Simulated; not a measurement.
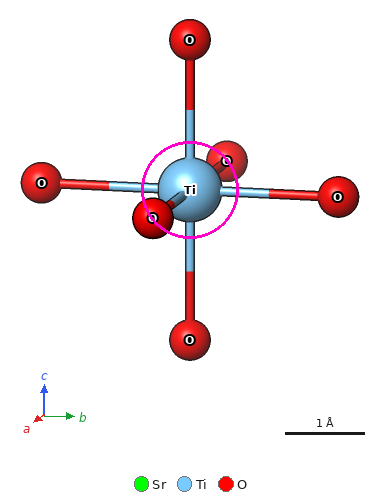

Perfect SrTiO$_{3}$. A ball-and-stick model of the atoms within 3.3 Å of one point, seen slightly off an axis.

The calculation used an electronic-structure code, DFT, PBEsol, PAW, plane waves. Set-up: plane-wave cutoff 420 eV; k-point mesh 1 × 1 × 1; mesh shifted by (0.25, 0.25, 0.25); collinear spin. Fermi-Dirac smearing of 0.01 eV. The axes drawn are those of the host's conventional cell.

A titanium atom is replaced by strontium at the ringed place, in charge state 0. The supercell has 40 sites, and the atoms are relaxed at the host's cell.

Q: How do the neighbours respond?

A: In the host the Ti atom has 6 O at 1.95 Å; the Sr atom ends with 6 O at 2.24 to 2.28 Å. Of the host's atoms, an oxygen atom moves furthest from its site, by 0.81 Å. The Sr atom itself moves about 0.15 Å from where it was put, the exact value depending on how a shift of the host is counted. The cell's net moment is 2.00 μB.

The relaxed defect, seen from the same direction:

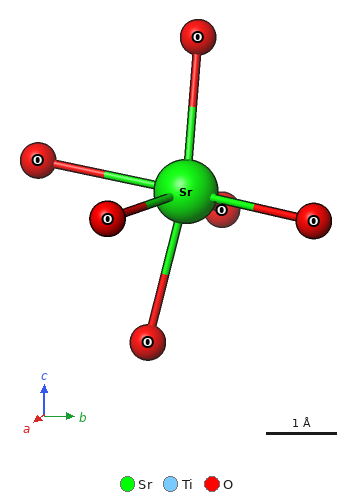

Limits of the set-up: the periodic images lie only 7.8 Å apart, so the values are limited by the cell's size.

Run time: the PBEsol relaxation behind this (40 atoms in its input) needed 98 s of wall time on one NVIDIA H100 GPU, with 2 threads of AMD EPYC 7R13. The command was `dft run in.yaml --threads 2 --pin off --max-ram 30400MiB --runs-dir r --events-out ev --progress --plain --backend cuda --devices 0, --max-vram 18GiB`. The machine was shared, and the program was a development build.
